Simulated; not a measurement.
# Bridging oxygens in 65SiO₂–25Li₂O–10Al₂O₃ (mol %) glass

A 65SiO₂–25Li₂O–10Al₂O₃ (mol %) glass at 2.47 g/cm³. 128 atoms were held at 4000 K as a melt, then quenched to 300 K at 100 K/ps, with the pair potential of Pedone and co-workers (2006). After that the atoms were relaxed with r²SCAN in the fixed cell.

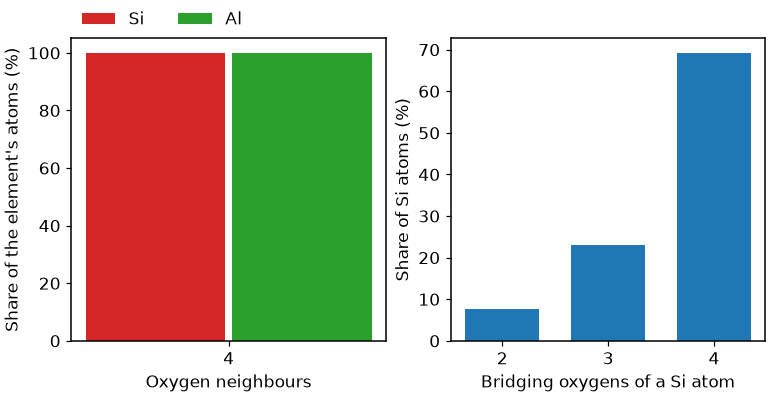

All 26 Si atoms have four oxygen neighbours. All 8 Al atoms have four oxygen neighbours. Bonds to Li aren't counted here. An oxygen bridges where it is bound to two or more Si or Al atoms: 61 of the 74 oxygens do, 13 hang on one such atom. On average a Si atom has 3.62 bridging oxygens. Neighbouring units (each a Si or Al atom with its oxygens) share one corner each, never an edge.

Values given without a source come from calculations.

Measured cost: 20 min on 4 threads of Arm Neoverse V2, shared host (relaxation of atoms, r2SCAN, Li10Al4Si13O37, 128 atoms, k-mesh 1×1×1, cutoff 500 eV).
